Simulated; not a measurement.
## GeH$_{2}$Cl$_{2}$: molecular dynamics (part 1 of 4)

GeH$_{2}$Cl$_{2}$, computed with RKS B3LYP-D4/def2-SVP.

It belongs to a series of runs on one base structure; here: dynamics from the start. Figures and captions count atoms from 1; the log counts them from 0 in places.

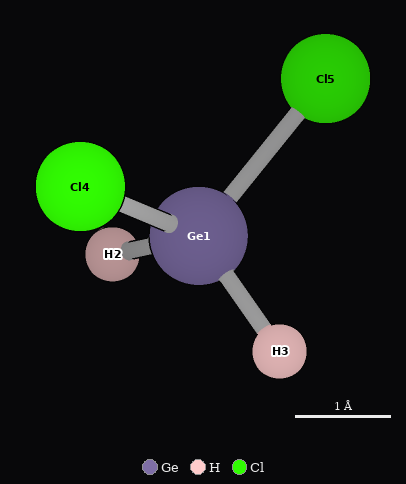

*The starting structure (ball-and-stick view, seen at a tilt; atoms are numbered from 1 in the order of the input). Sticks mark near contacts.*

Bond lengths as drawn: Cl–Ge 2.17 Å and Ge–H 1.53 Å.

Input file
```yaml
crystal:
  periodic: [false, false, false]
  atoms:
    - { symbol: Ge, position_ang: [0.019356, 0.0, 0.013787] }
    - { symbol: H, position_ang: [-0.060011, 0.0, 1.545322] }
    - { symbol: H, position_ang: [1.436959, 0.0, -0.571277] }
    - { symbol: Cl, position_ang: [-1.012952, 1.758774, -0.716316] }
    - { symbol: Cl, position_ang: [-1.012952, -1.758774, -0.716316] }
basis:
  gaussian: { orbitals: def2-SVP }
hamiltonian:
  xc: b3lyp
  dispersion: d4
md:
  timestep: 0.5
  n_steps: 150
  ensemble: nvt_nose_hoover
  temperature: 3000.0
  initial_velocities: maxwell_boltzmann
  seed: 246207
  masses: [{ species: H, mass: 2.014 }]
```

Run on 1 thread of Arm Neoverse V2, 24 GiB of memory available, shared host.

Command:
```bash
dft run input.yaml --threads 1 --pin off --max-ram 2048MiB --backend cpu --events-out ev --progress --plain --runs-dir out
```

What the program printed
```
Engine: dft, aarch64-unknown-linux-gnu
Functional definition: B3LYP
  parameter a0 = 0.2
  parameter ax = 0.72
  parameter ac = 0.81
  exchange = (1 - a0 - ax)*slater_x + ax*b88_x + a0*exact_x
  correlation = (1 - ac)*vwn_rpa_c + ac*lyp_c
791 factors; integrals over basis functions are off by at most 2.1e-4 eV
mean field evaluation 1: about -81584.4863 eV, gradient 2.2e1 eV
mean field evaluation 2: about -81584.0814 eV, gradient 2.7e1 eV
mean field evaluation 4: about -81585.2498 eV, gradient 4.3e-1 eV
mean field evaluation 8: about -81585.2589 eV, gradient 1.7e-2 eV
mean field -81585.25886572 eV, -2998.2029628407 hartree, gradient 2.3e-5 eV, S^2 0.000000; 0 other end points of the search recorded, 0 dependent functions left out
the calculation of the forces begins
reference -81585.25908265 eV, -2998.2029708124 hartree; 34, 34 occupied and 44, 44 virtual orbitals, 791 factors
md step     0: t =     0.00 fs  T =  3000.0 K  F+E_penalty+E_count = -81585.45662384 eV  E_kin = 1.163340 eV  conserved = -81584.29328385 eV  (26 SCF iters)
these checks for a lower state are left out or cut short: starts, cluster_reference, orbital_swaps, neighbouring_geometries, increment
791 factors; integrals over basis functions are off by at most 2.1e-4 eV
mean field evaluation 16: about -81585.2384 eV, gradient 1.3e0 eV
mean field -81585.24968062 eV, -2998.2026252945 hartree, gradient 6.0e-5 eV, S^2 0.000000; 0 other end points of the search recorded, 0 dependent functions left out
the calculation of the forces begins
reference -81585.24989781 eV, -2998.2026332759 hartree; 34, 34 occupied and 44, 44 virtual orbitals, 791 factors
md step     1: t =     0.50 fs  T =  2975.9 K  F+E_penalty+E_count = -81585.44716314 eV  E_kin = 1.154003 eV  conserved = -81584.29316051 eV  (25 SCF iters, 3 dispersion substeps)
[... from here on the SCF iterations and repeated set-up lines of each step are left out, up to the last step ...]
md step     2: t =     1.00 fs  T =  2906.5 K  F+E_penalty+E_count = -81585.42005493 eV  E_kin = 1.127095 eV  conserved = -81584.29296041 eV  (25 SCF iters, 3 dispersion substeps)
md step     3: t =     1.50 fs  T =  2799.2 K  F+E_penalty+E_count = -81585.37818028 eV  E_kin = 1.085479 eV  conserved = -81584.29270416 eV  (25 SCF iters, 3 dispersion substeps)
md step     4: t =     2.00 fs  T =  2663.7 K  F+E_penalty+E_count = -81585.32534505 eV  E_kin = 1.032941 eV  conserved = -81584.29241255 eV  (25 SCF iters, 3 dispersion substeps)
md step     5: t =     2.50 fs  T =  2511.3 K  F+E_penalty+E_count = -81585.26592419 eV  E_kin = 0.973832 eV  conserved = -81584.29211274 eV  (25 SCF iters, 3 dispersion substeps)
md step     6: t =     3.00 fs  T =  2353.5 K  F+E_penalty+E_count = -81585.20444307 eV  E_kin = 0.912648 eV  conserved = -81584.29183337 eV  (25 SCF iters, 3 dispersion substeps)
md step     7: t =     3.50 fs  T =  2201.2 K  F+E_penalty+E_count = -81585.14512955 eV  E_kin = 0.853591 eV  conserved = -81584.29160336 eV  (25 SCF iters, 3 dispersion substeps)
md step     8: t =     4.00 fs  T =  2063.4 K  F+E_penalty+E_count = -81585.09147500 eV  E_kin = 0.800132 eV  conserved = -81584.29144407 eV  (25 SCF iters, 3 dispersion substeps)
md step     9: t =     4.50 fs  T =  1946.1 K  F+E_penalty+E_count = -81585.04589473 eV  E_kin = 0.754674 eV  conserved = -81584.29136717 eV  (25 SCF iters, 3 dispersion substeps)
md step    10: t =     5.00 fs  T =  1852.6 K  F+E_penalty+E_count = -81585.00955319 eV  E_kin = 0.718386 eV  conserved = -81584.29137027 eV  (25 SCF iters, 3 dispersion substeps)
md step    11: t =     5.50 fs  T =  1782.5 K  F+E_penalty+E_count = -81584.98239919 eV  E_kin = 0.691232 eV  conserved = -81584.29143737 eV  (25 SCF iters, 3 dispersion substeps)
md step    12: t =     6.00 fs  T =  1733.5 K  F+E_penalty+E_count = -81584.96339616 eV  E_kin = 0.672200 eV  conserved = -81584.29154574 eV  (25 SCF iters, 3 dispersion substeps)
md step    13: t =     6.50 fs  T =  1701.1 K  F+E_penalty+E_count = -81584.95087264 eV  E_kin = 0.659645 eV  conserved = -81584.29166845 eV  (25 SCF iters, 3 dispersion substeps)
md step    14: t =     7.00 fs  T =  1680.5 K  F+E_penalty+E_count = -81584.94291556 eV  E_kin = 0.651677 eV  conserved = -81584.29178339 eV  (26 SCF iters, 3 dispersion substeps)
md step    15: t =     7.50 fs  T =  1667.2 K  F+E_penalty+E_count = -81584.93770969 eV  E_kin = 0.646496 eV  conserved = -81584.29187571 eV  (26 SCF iters, 3 dispersion substeps)
md step    16: t =     8.00 fs  T =  1657.2 K  F+E_penalty+E_count = -81584.93377161 eV  E_kin = 0.642626 eV  conserved = -81584.29193850 eV  (25 SCF iters, 3 dispersion substeps)
md step    17: t =     8.50 fs  T =  1647.9 K  F+E_penalty+E_count = -81584.93005702 eV  E_kin = 0.639021 eV  conserved = -81584.29197275 eV  (25 SCF iters, 3 dispersion substeps)
md step    18: t =     9.00 fs  T =  1637.7 K  F+E_penalty+E_count = -81584.92595122 eV  E_kin = 0.635061 eV  conserved = -81584.29198572 eV  (25 SCF iters, 3 dispersion substeps)
md step    19: t =     9.50 fs  T =  1625.8 K  F+E_penalty+E_count = -81584.92117379 eV  E_kin = 0.630454 eV  conserved = -81584.29198642 eV  (25 SCF iters, 3 dispersion substeps)
md step    20: t =    10.00 fs  T =  1612.0 K  F+E_penalty+E_count = -81584.91564254 eV  E_kin = 0.625109 eV  conserved = -81584.29198514 eV  (26 SCF iters, 3 dispersion substeps)
md step    21: t =    10.50 fs  T =  1596.2 K  F+E_penalty+E_count = -81584.90932364 eV  E_kin = 0.618981 eV  conserved = -81584.29199077 eV  (25 SCF iters, 3 dispersion substeps)
md step    22: t =    11.00 fs  T =  1578.1 K  F+E_penalty+E_count = -81584.90209918 eV  E_kin = 0.611946 eV  conserved = -81584.29201150 eV  (25 SCF iters, 3 dispersion substeps)
md step    23: t =    11.50 fs  T =  1556.8 K  F+E_penalty+E_count = -81584.89366188 eV  E_kin = 0.603692 eV  conserved = -81584.29204932 eV  (26 SCF iters, 3 dispersion substeps)
md step    24: t =    12.00 fs  T =  1531.0 K  F+E_penalty+E_count = -81584.88346560 eV  E_kin = 0.593673 eV  conserved = -81584.29210546 eV  (26 SCF iters, 3 dispersion substeps)
md step    25: t =    12.50 fs  T =  1498.5 K  F+E_penalty+E_count = -81584.87072073 eV  E_kin = 0.581100 eV  conserved = -81584.29217632 eV  (25 SCF iters, 3 dispersion substeps)
md step    26: t =    13.00 fs  T =  1457.0 K  F+E_penalty+E_count = -81584.85445906 eV  E_kin = 0.565012 eV  conserved = -81584.29225453 eV  (26 SCF iters, 3 dispersion substeps)
md step    27: t =    13.50 fs  T =  1403.9 K  F+E_penalty+E_count = -81584.83366468 eV  E_kin = 0.544404 eV  conserved = -81584.29232601 eV  (26 SCF iters, 3 dispersion substeps)
md step    28: t =    14.00 fs  T =  1336.9 K  F+E_penalty+E_count = -81584.80748265 eV  E_kin = 0.518436 eV  conserved = -81584.29237355 eV  (25 SCF iters, 3 dispersion substeps)
md step    29: t =    14.50 fs  T =  1255.1 K  F+E_penalty+E_count = -81584.77548669 eV  E_kin = 0.486698 eV  conserved = -81584.29237643 eV  (25 SCF iters, 3 dispersion substeps)
md step    30: t =    15.00 fs  T =  1159.2 K  F+E_penalty+E_count = -81584.73798584 eV  E_kin = 0.449516 eV  conserved = -81584.29231470 eV  (26 SCF iters, 3 dispersion substeps)
md step    31: t =    15.50 fs  T =  1052.7 K  F+E_penalty+E_count = -81584.69631099 eV  E_kin = 0.408230 eV  conserved = -81584.29217524 eV  (26 SCF iters, 3 dispersion substeps)
md step    32: t =    16.00 fs  T =   942.2 K  F+E_penalty+E_count = -81584.65299183 eV  E_kin = 0.365365 eV  conserved = -81584.29195787 eV  (26 SCF iters, 3 dispersion substeps)
md step    33: t =    16.50 fs  T =   837.1 K  F+E_penalty+E_count = -81584.61172356 eV  E_kin = 0.324596 eV  conserved = -81584.29168216 eV  (26 SCF iters, 3 dispersion substeps)
md step    34: t =    17.00 fs  T =   748.9 K  F+E_penalty+E_count = -81584.57703630 eV  E_kin = 0.290412 eV  conserved = -81584.29138958 eV  (26 SCF iters, 3 dispersion substeps)
md step    35: t =    17.50 fs  T =   689.8 K  F+E_penalty+E_count = -81584.55364491 eV  E_kin = 0.267475 eV  conserved = -81584.29113710 eV  (26 SCF iters, 3 dispersion substeps)
md step    36: t =    18.00 fs  T =   669.8 K  F+E_penalty+E_count = -81584.54556944 eV  E_kin = 0.259752 eV  conserved = -81584.29098512 eV  (23 SCF iters, 3 dispersion substeps)
md step    37: t =    18.50 fs  T =   695.3 K  F+E_penalty+E_count = -81584.55522301 eV  E_kin = 0.269625 eV  conserved = -81584.29097783 eV  (23 SCF iters, 3 dispersion substeps)
md step    38: t =    19.00 fs  T =   766.5 K  F+E_penalty+E_count = -81584.58273966 eV  E_kin = 0.297228 eV  conserved = -81584.29113031 eV  (23 SCF iters, 3 dispersion substeps)
md step    39: t =    19.50 fs  T =   877.4 K  F+E_penalty+E_count = -81584.62575674 eV  E_kin = 0.340235 eV  conserved = -81584.29142040 eV  (27 SCF iters, 3 dispersion substeps)
md step    40: t =    20.00 fs  T =  1016.5 K  F+E_penalty+E_count = -81584.67974464 eV  E_kin = 0.394181 eV  conserved = -81584.29179823 eV  (25 SCF iters, 3 dispersion substeps)
md step    41: t =    20.50 fs  T =  1168.7 K  F+E_penalty+E_count = -81584.73877299 eV  E_kin = 0.453213 eV  conserved = -81584.29219754 eV  (25 SCF iters, 3 dispersion substeps)
md step    42: t =    21.00 fs  T =  1317.9 K  F+E_penalty+E_count = -81584.79650448 eV  E_kin = 0.511055 eV  conserved = -81584.29255945 eV  (25 SCF iters, 3 dispersion substeps)
md step    43: t =    21.50 fs  T =  1449.1 K  F+E_penalty+E_count = -81584.84713634 eV  E_kin = 0.561951 eV  conserved = -81584.29283740 eV  (25 SCF iters, 3 dispersion substeps)
md step    44: t =    22.00 fs  T =  1550.8 K  F+E_penalty+E_count = -81584.88612970 eV  E_kin = 0.601380 eV  conserved = -81584.29300481 eV  (26 SCF iters, 3 dispersion substeps)
md step    45: t =    22.50 fs  T =  1615.6 K  F+E_penalty+E_count = -81584.91064184 eV  E_kin = 0.626494 eV  conserved = -81584.29305417 eV  (25 SCF iters, 3 dispersion substeps)
md step    46: t =    23.00 fs  T =  1640.8 K  F+E_penalty+E_count = -81584.91967781 eV  E_kin = 0.636280 eV  conserved = -81584.29299022 eV  (25 SCF iters, 3 dispersion substeps)
md step    47: t =    23.50 fs  T =  1628.5 K  F+E_penalty+E_count = -81584.91403029 eV  E_kin = 0.631499 eV  conserved = -81584.29282761 eV  (25 SCF iters, 3 dispersion substeps)
md step    48: t =    24.00 fs  T =  1584.6 K  F+E_penalty+E_count = -81584.89606084 eV  E_kin = 0.614475 eV  conserved = -81584.29258861 eV  (25 SCF iters, 3 dispersion substeps)
md step    49: t =    24.50 fs  T =  1518.3 K  F+E_penalty+E_count = -81584.86935923 eV  E_kin = 0.588758 eV  conserved = -81584.29230179 eV  (25 SCF iters, 3 dispersion substeps)
md step    50: t =    25.00 fs  T =  1440.7 K  F+E_penalty+E_count = -81584.83829619 eV  E_kin = 0.558677 eV  conserved = -81584.29199922 eV  (25 SCF iters, 3 dispersion substeps)
md step    51: t =    25.50 fs  T =  1363.7 K  F+E_penalty+E_count = -81584.80749246 eV  E_kin = 0.528813 eV  conserved = -81584.29171916 eV  (26 SCF iters, 3 dispersion substeps)
md step    52: t =    26.00 fs  T =  1298.2 K  F+E_penalty+E_count = -81584.78123148 eV  E_kin = 0.503415 eV  conserved = -81584.29149717 eV  (27 SCF iters, 3 dispersion substeps)
md step    53: t =    26.50 fs  T =  1252.9 K  F+E_penalty+E_count = -81584.76290972 eV  E_kin = 0.485860 eV  conserved = -81584.29135992 eV  (26 SCF iters, 3 dispersion substeps)
md step    54: t =    27.00 fs  T =  1233.3 K  F+E_penalty+E_count = -81584.75462162 eV  E_kin = 0.478240 eV  conserved = -81584.29131950 eV  (26 SCF iters, 3 dispersion substeps)
md step    55: t =    27.50 fs  T =  1240.9 K  F+E_penalty+E_count = -81584.75697213 eV  E_kin = 0.481179 eV  conserved = -81584.29137028 eV  (26 SCF iters, 3 dispersion substeps)
md step    56: t =    28.00 fs  T =  1273.7 K  F+E_penalty+E_count = -81584.76916079 eV  E_kin = 0.493912 eV  conserved = -81584.29149107 eV  (26 SCF iters, 3 dispersion substeps)
md step    57: t =    28.50 fs  T =  1327.0 K  F+E_penalty+E_count = -81584.78930436 eV  E_kin = 0.514601 eV  conserved = -81584.29164952 eV  (26 SCF iters, 3 dispersion substeps)
md step    58: t =    29.00 fs  T =  1394.6 K  F+E_penalty+E_count = -81584.81491136 eV  E_kin = 0.540795 eV  conserved = -81584.29181444 eV  (26 SCF iters, 3 dispersion substeps)
md step    59: t =    29.50 fs  T =  1469.7 K  F+E_penalty+E_count = -81584.84337060 eV  E_kin = 0.569918 eV  conserved = -81584.29195877 eV  (26 SCF iters, 3 dispersion substeps)
md step    60: t =    30.00 fs  T =  1546.4 K  F+E_penalty+E_count = -81584.87236096 eV  E_kin = 0.599666 eV  conserved = -81584.29206689 eV  (26 SCF iters, 3 dispersion substeps)
md step    61: t =    30.50 fs  T =  1620.2 K  F+E_penalty+E_count = -81584.90010571 eV  E_kin = 0.628271 eV  conserved = -81584.29213308 eV  (25 SCF iters, 3 dispersion substeps)
md step    62: t =    31.00 fs  T =  1688.0 K  F+E_penalty+E_count = -81584.92546812 eV  E_kin = 0.654589 eV  conserved = -81584.29216063 eV  (25 SCF iters, 3 dispersion substeps)
md step    63: t =    31.50 fs  T =  1748.6 K  F+E_penalty+E_count = -81584.94790872 eV  E_kin = 0.678069 eV  conserved = -81584.29215901 eV  (25 SCF iters, 3 dispersion substeps)
md step    64: t =    32.00 fs  T =  1801.6 K  F+E_penalty+E_count = -81584.96734758 eV  E_kin = 0.698614 eV  conserved = -81584.29214067 eV  (26 SCF iters, 3 dispersion substeps)
md step    65: t =    32.50 fs  T =  1847.4 K  F+E_penalty+E_count = -81584.98398019 eV  E_kin = 0.716404 eV  conserved = -81584.29211814 eV  (26 SCF iters, 3 dispersion substeps)
md step    66: t =    33.00 fs  T =  1886.9 K  F+E_penalty+E_count = -81584.99809005 eV  E_kin = 0.731705 eV  conserved = -81584.29210364 eV  (25 SCF iters, 3 dispersion substeps)
md step    67: t =    33.50 fs  T =  1920.4 K  F+E_penalty+E_count = -81585.00987938 eV  E_kin = 0.744710 eV  conserved = -81584.29210278 eV  (25 SCF iters, 3 dispersion substeps)
md step    68: t =    34.00 fs  T =  1948.1 K  F+E_penalty+E_count = -81585.01935324 eV  E_kin = 0.755416 eV  conserved = -81584.29212103 eV  (25 SCF iters, 3 dispersion substeps)
md step    69: t =    34.50 fs  T =  1969.0 K  F+E_penalty+E_count = -81585.02624403 eV  E_kin = 0.763549 eV  conserved = -81584.29216023 eV  (25 SCF iters, 3 dispersion substeps)
md step    70: t =    35.00 fs  T =  1981.9 K  F+E_penalty+E_count = -81585.02999547 eV  E_kin = 0.768551 eV  conserved = -81584.29221730 eV  (26 SCF iters, 3 dispersion substeps)
md step    71: t =    35.50 fs  T =  1984.7 K  F+E_penalty+E_count = -81585.02980884 eV  E_kin = 0.769626 eV  conserved = -81584.29228339 eV  (26 SCF iters, 3 dispersion substeps)
md step    72: t =    36.00 fs  T =  1975.0 K  F+E_penalty+E_count = -81585.02476412 eV  E_kin = 0.765856 eV  conserved = -81584.29234915 eV  (25 SCF iters, 3 dispersion substeps)
md step    73: t =    36.50 fs  T =  1950.6 K  F+E_penalty+E_count = -81585.01399724 eV  E_kin = 0.756386 eV  conserved = -81584.29239728 eV  (25 SCF iters, 3 dispersion substeps)
md step    74: t =    37.00 fs  T =  1910.0 K  F+E_penalty+E_count = -81584.99695087 eV  E_kin = 0.740666 eV  conserved = -81584.29240882 eV  (25 SCF iters, 3 dispersion substeps)
md step    75: t =    37.50 fs  T =  1853.5 K  F+E_penalty+E_count = -81584.97365732 eV  E_kin = 0.718736 eV  conserved = -81584.29236527 eV  (25 SCF iters, 3 dispersion substeps)
md step    76: t =    38.00 fs  T =  1783.2 K  F+E_penalty+E_count = -81584.94500947 eV  E_kin = 0.691491 eV  conserved = -81584.29225328 eV  (25 SCF iters, 3 dispersion substeps)
md step    77: t =    38.50 fs  T =  1704.2 K  F+E_penalty+E_count = -81584.91294586 eV  E_kin = 0.660864 eV  conserved = -81584.29207150 eV  (25 SCF iters, 3 dispersion substeps)
md step    78: t =    39.00 fs  T =  1624.2 K  F+E_penalty+E_count = -81584.88045606 eV  E_kin = 0.629824 eV  conserved = -81584.29183461 eV  (25 SCF iters, 3 dispersion substeps)
md step    79: t =    39.50 fs  T =  1552.8 K  F+E_penalty+E_count = -81584.85133101 eV  E_kin = 0.602130 eV  conserved = -81584.29157697 eV  (26 SCF iters, 3 dispersion substeps)
md step    80: t =    40.00 fs  T =  1500.3 K  F+E_penalty+E_count = -81584.82962494 eV  E_kin = 0.581797 eV  conserved = -81584.29134912 eV  (25 SCF iters, 3 dispersion substeps)
md step    81: t =    40.50 fs  T =  1475.9 K  F+E_penalty+E_count = -81584.81889012 eV  E_kin = 0.572338 eV  conserved = -81584.29120569 eV  (26 SCF iters, 3 dispersion substeps)
md step    82: t =    41.00 fs  T =  1485.3 K  F+E_penalty+E_count = -81584.82135312 eV  E_kin = 0.575960 eV  conserved = -81584.29119028 eV  (25 SCF iters, 3 dispersion substeps)
md step    83: t =    41.50 fs  T =  1529.0 K  F+E_penalty+E_count = -81584.83726024 eV  E_kin = 0.592917 eV  conserved = -81584.29132125 eV  (26 SCF iters, 3 dispersion substeps)
md step    84: t =    42.00 fs  T =  1602.0 K  F+E_penalty+E_count = -81584.86460083 eV  E_kin = 0.621238 eV  conserved = -81584.29158518 eV  (25 SCF iters, 3 dispersion substeps)
md step    85: t =    42.50 fs  T =  1694.0 K  F+E_penalty+E_count = -81584.89930675 eV  E_kin = 0.656915 eV  conserved = -81584.29194100 eV  (26 SCF iters, 3 dispersion substeps)
md step    86: t =    43.00 fs  T =  1791.0 K  F+E_penalty+E_count = -81584.93587132 eV  E_kin = 0.694510 eV  conserved = -81584.29233119 eV  (26 SCF iters, 3 dispersion substeps)
md step    87: t =    43.50 fs  T =  1877.4 K  F+E_penalty+E_count = -81584.96821619 eV  E_kin = 0.727999 eV  conserved = -81584.29269934 eV  (25 SCF iters, 3 dispersion substeps)
md step    88: t =    44.00 fs  T =  1938.4 K  F+E_penalty+E_count = -81584.99057824 eV  E_kin = 0.751653 eV  conserved = -81584.29299724 eV  (25 SCF iters, 3 dispersion substeps)
md step    89: t =    44.50 fs  T =  1961.9 K  F+E_penalty+E_count = -81584.99826171 eV  E_kin = 0.760785 eV  conserved = -81584.29319169 eV  (25 SCF iters, 3 dispersion substeps)
```

Cost: the B3LYP-D4/def2-SVP dynamics run behind this (5 atoms in its input) took 5.8 min on one thread of Arm Neoverse V2. The machine was shared with other jobs. The program was a development build.
